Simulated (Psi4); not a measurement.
## Single-point calculation of BF$_{2}$

BF$_{2}$, multiplicity 2, computed with MP2/def2-SVP, UHF (Psi4 1.11).

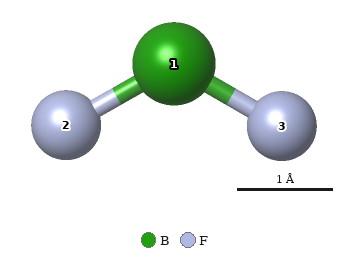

Figure 1. The structure (ball-and-stick view, seen on its broad side; atoms are numbered from 1 in the order of the input).

**Input (job.inp)**
```
memory 1600 MB

molecule molecule1 {
  0 2
  B      0.000020     0.000000     0.000010
  F     -0.265170    -1.223510    -0.389620
  F     -0.278730     1.012770    -0.784660
  symmetry c1
}

set {
  basis def2-SVP
  reference uhf
  num_frozen_docc 3
}

E = energy('mp2')
```

Command:
```bash
psi4 -n 1 job.inp job.out
```

**Log**
```
Psi4 1.11 release

    SCF Algorithm Type (re)set to DF.

   => Loading Basis Set <=

    Name: DEF2-SVP
    Role: ORBITAL
    Keyword: BASIS

         ---------------------------------------------------------
                                   SCF
                              UHF Reference
                        1 Threads,   1525 MiB Core
         ---------------------------------------------------------

  ==> Geometry <==

    Molecular point group: c1
    Full point group: Cs

    Geometry (in Angstrom), charge = 0, multiplicity = 2:

       Center              X                  Y                   Z               Mass
    ------------   -----------------  -----------------  -----------------  -----------------
         B           -0.501682726473     0.081881428107    -0.000000000000    11.009305360000
         F           -0.037544423216    -1.144368802698     0.000000000000    18.998403162730
         F            0.328262452634     1.096919675651    -0.000000000000    18.998403162730

  Running in c1 symmetry.

  Rotational constants: A =      4.59470  B =      0.34411  C =      0.32013 [cm^-1]
  Rotational constants: A = 137745.75289  B =  10316.13631  C =   9597.36479 [MHz]
  Nuclear repulsion =   55.198496659445865

  Charge       = 0
  Multiplicity = 2
  Electrons    = 23
  Nalpha       = 12
  Nbeta        = 11

  ==> Algorithm <==

  SCF Algorithm Type is DF.
  DIIS enabled.
  MOM disabled.
  Fractional occupation disabled.
  Guess Type is SAD.
  Energy threshold   = 1.00e-08
  Density threshold  = 1.00e-08
  Integral threshold = 1.00e-12

  ==> Primary Basis <==

  Basis Set: DEF2-SVP
    Blend: DEF2-SVP
    Number of shells: 18
    Number of basis functions: 42
    Number of Cartesian functions: 45
    Spherical Harmonics?: true
    Max angular momentum: 2

   => Loading Basis Set <=

    Name: (DEF2-SVP AUX)
    Role: JKFIT
    Keyword: DF_BASIS_SCF

  ==> Integral Setup <==

  DFHelper Memory: AOs need 0.004 GiB; user supplied 1.118 GiB.
  SCF_SUBTYPE=INCORE selected. In-core MEM_DF algorithm will be used.
  Using in-core AOs.

  ==> MemDFJK: Density-Fitted J/K Matrices <==

    J tasked:                   Yes
    K tasked:                   Yes
    wK tasked:                   No
    Memory [MiB]:              1144
    Algorithm:                 Core
    Schwarz Cutoff:           1E-12
    Mask sparsity (%):       0.1134
    Fitting Condition:        1E-10

   => Auxiliary Basis Set <=

  Basis Set: (DEF2-SVP AUX)
    Blend: DEF2-UNIVERSAL-JKFIT
    Number of shells: 75
    Number of basis functions: 229
    Number of Cartesian functions: 275
    Spherical Harmonics?: true
    Max angular momentum: 4

  Minimum eigenvalue in the overlap matrix is 2.7070494189E-02.
  Reciprocal condition number of the overlap matrix is 8.2059274724E-03.
    Using symmetric orthogonalization.

  ==> Pre-Iterations <==

  SCF Guess: Superposition of Atomic Densities via on-the-fly atomic UHF (no occupation information).

   -------------------------
    Irrep   Nso     Nmo
   -------------------------
     A         42      42
   -------------------------
    Total      42      42
   -------------------------

  ==> Iterations <==

                           Total Energy        Delta E     RMS |[F,P]|

   @DF-UHF iter SAD:  -222.60158118349014   -2.22602e+02   0.00000e+00
   @DF-UHF iter   1:  -223.38145294251171   -7.79872e-01   8.71272e-03 DIIS/ADIIS
   @DF-UHF iter   2:  -223.41853470976028   -3.70818e-02   5.32001e-03 DIIS/ADIIS
   @DF-UHF iter   3:  -223.43432825056658   -1.57935e-02   5.90549e-04 DIIS/ADIIS
   @DF-UHF iter   4:  -223.43492602842369   -5.97778e-04   1.50006e-04 DIIS/ADIIS
   @DF-UHF iter   5:  -223.43499253689254   -6.65085e-05   4.96125e-05 DIIS
   @DF-UHF iter   6:  -223.43500018395542   -7.64706e-06   1.45573e-05 DIIS
   @DF-UHF iter   7:  -223.43500074887038   -5.64915e-07   4.87313e-06 DIIS
   @DF-UHF iter   8:  -223.43500080813169   -5.92613e-08   1.10993e-06 DIIS
   @DF-UHF iter   9:  -223.43500081144313   -3.31144e-09   2.96570e-07 DIIS
   @DF-UHF iter  10:  -223.43500081166189   -2.18762e-10   7.09332e-08 DIIS
   @DF-UHF iter  11:  -223.43500081167369   -1.17950e-11   1.58039e-08 DIIS
   @DF-UHF iter  12:  -223.43500081167400   -3.12639e-13   4.28775e-09 DIIS
  Energy and wave function converged.

  ==> Post-Iterations <==

   @Spin Contamination Metric:   2.106805702E-03
   @S^2 Expected:                7.500000000E-01
   @S^2 Observed:                7.521068057E-01
   @S   Expected:                5.000000000E-01
   @S   Observed:                5.000000000E-01

    Orbital Energies [Eh]
    ---------------------

    Alpha Occupied:

       1A    -26.326423     2A    -26.326404     3A     -7.763999
       4A     -1.642384     5A     -1.612433     6A     -0.836790
       7A     -0.789355     8A     -0.753130     9A     -0.730568
      10A     -0.673984    11A     -0.673513    12A     -0.414314

    Alpha Virtual:

      13A      0.112413    14A      0.244771    15A      0.252982
      16A      0.337217    17A      0.431784    18A      0.662010
      19A      0.700717    20A      1.223339    21A      1.239539
      22A      1.314198    23A      1.344023    24A      1.348067
      25A      1.498147    26A      1.526453    27A      1.570838
      28A      1.600786    29A      1.777653    30A      1.789021
      31A      1.919938    32A      2.059586    33A      3.401713
      34A      3.406351    35A      3.415565    36A      3.445960
      37A      3.549472    38A      3.649429    39A      3.790085
      40A      3.953358    41A      4.176145    42A      4.265722

    Beta Occupied:

       1A    -26.322814     2A    -26.322790     3A     -7.738433
       4A     -1.631481     5A     -1.601691     6A     -0.825587
       7A     -0.770639     8A     -0.728298     9A     -0.715906
      10A     -0.677273    11A     -0.662777

    Beta Virtual:

      12A      0.069026    13A      0.161778    14A      0.263568
      15A      0.282328    16A      0.447803    17A      0.458269
      18A      0.676549    19A      0.760986    20A      1.281259
      21A      1.296211    22A      1.331593    23A      1.355921
      24A      1.358338    25A      1.502032    26A      1.540400
      27A      1.579490    28A      1.603279    29A      1.783148
      30A      1.811214    31A      1.929998    32A      2.082105
      33A      3.403208    34A      3.407688    35A      3.420243
      36A      3.450179    37A      3.562485    38A      3.650895
      39A      3.797384    40A      3.962184    41A      4.182718
      42A      4.273890

    Final Occupation by Irrep:
              A
    DOCC [    11 ]
    SOCC [     1 ]
    NA   [    12 ]
    NB   [    11 ]

  @DF-UHF Final Energy:  -223.43500081167400

   => Energetics <=

    Nuclear Repulsion Energy =             55.1984966594458655
    One-Electron Energy =                -420.7260069286326711
    Two-Electron Energy =                 142.0925094575127900
    Total Energy =                       -223.4350008116740014

  UHF NO Occupations:
  HONO-2 :   10  A 1.9995603
  HONO-1 :   11  A 1.9995143
  HONO-0 :   12  A 1.0000000
  LUNO+0 :   13  A 0.0004857
  LUNO+1 :   14  A 0.0004397
  LUNO+2 :   15  A 0.0000990
  LUNO+3 :   16  A 0.0000137

Computation Completed

Properties will be evaluated at   0.000000,   0.000000,   0.000000 [a0]

Properties computed using the SCF density matrix

 Multipole Moments:

 ------------------------------------------------------------------------------------
     Multipole            Electronic (a.u.)      Nuclear  (a.u.)        Total (a.u.)
 ------------------------------------------------------------------------------------

 L = 1.  Multiply by 2.5417464519 to convert [e a0] to [Debye]
 Dipole X            :         -0.4957638            0.2041823           -0.2915815
 Dipole Y            :          0.0809170           -0.0333253            0.0475917
 Dipole Z            :         -0.0000000            0.0000000           -0.0000000
 Magnitude           :                                                    0.2954399

 ------------------------------------------------------------------------------------

	total time  =          0 seconds =       0.00 minutes

  //>>>>>>>>>>>>>>>>>>>>>>>>>>>>>>>>>>>//
  //               DFMP2               //
  //<<<<<<<<<<<<<<<<<<<<<<<<<<<<<<<<<<<//

   => Loading Basis Set <=

    Name: (DEF2-SVP AUX)
    Role: RIFIT
    Keyword: DF_BASIS_MP2

	 --------------------------------------------------------
	                          DF-MP2
	      2nd-Order Density-Fitted Moller-Plesset Theory
	              UMP2 Wavefunction,   1 Threads

	 --------------------------------------------------------

	 --------------------------------------------------------
	                 NBF =    42, NAUX =   144
	 --------------------------------------------------------
	   CLASS    FOCC     OCC    AOCC    AVIR     VIR    FVIR
	   ALPHA       3      12       9      30      30       0
	    BETA       3      11       8      31      31       0
	 --------------------------------------------------------

	-----------------------------------------------------------
	 ==================> DF-MP2 Energies <====================
	-----------------------------------------------------------
	 Reference Energy          =    -223.4350008116740014 [Eh]
	 Singles Energy            =      -0.0000000000000000 [Eh]
	 Same-Spin Energy          =      -0.1207131983148126 [Eh]
	 Opposite-Spin Energy      =      -0.3078864004308953 [Eh]
	 Correlation Energy        =      -0.4285995987457080 [Eh]
	 Total Energy              =    -223.8636004104197070 [Eh]
	-----------------------------------------------------------
	 ================> DF-SCS-MP2 Energies <==================
	-----------------------------------------------------------
	 SCS Same-Spin Scale       =       0.3333333333333333 [-]
	 SCS Opposite-Spin Scale   =       1.2000000000000000 [-]
	 SCS Same-Spin Energy      =      -0.0402377327716042 [Eh]
	 SCS Opposite-Spin Energy  =      -0.3694636805170744 [Eh]
	 SCS Correlation Energy    =      -0.4097014132886786 [Eh]
	 SCS Total Energy          =    -223.8447022249626741 [Eh]
	-----------------------------------------------------------

	total time  =          0 seconds =       0.00 minutes

    Psi4 run time: 0:00:00.85
```

**Key numbers**

```json
{"quantity": "outcome", "value": "converged"}
{"quantity": "total energy", "value": "−223.863600 hartree"}
{"quantity": "SCF energy", "value": "−223.435001 hartree"}
{"quantity": "MP2 energy", "value": "−223.863600 hartree"}
{"quantity": "correlation energy", "value": "−0.428600 hartree"}
{"quantity": "basis functions", "value": "42"}
{"quantity": "⟨S²⟩", "value": "0.752"}
{"quantity": "hardware", "value": "1 thread of Intel Xeon @ 2.50GHz (Skylake/Cascade Lake), 96 GiB of memory available, shared host"}
{"quantity": "wall time", "value": "2.1 s"}
{"quantity": "peak memory", "value": "0.19 GiB"}
```
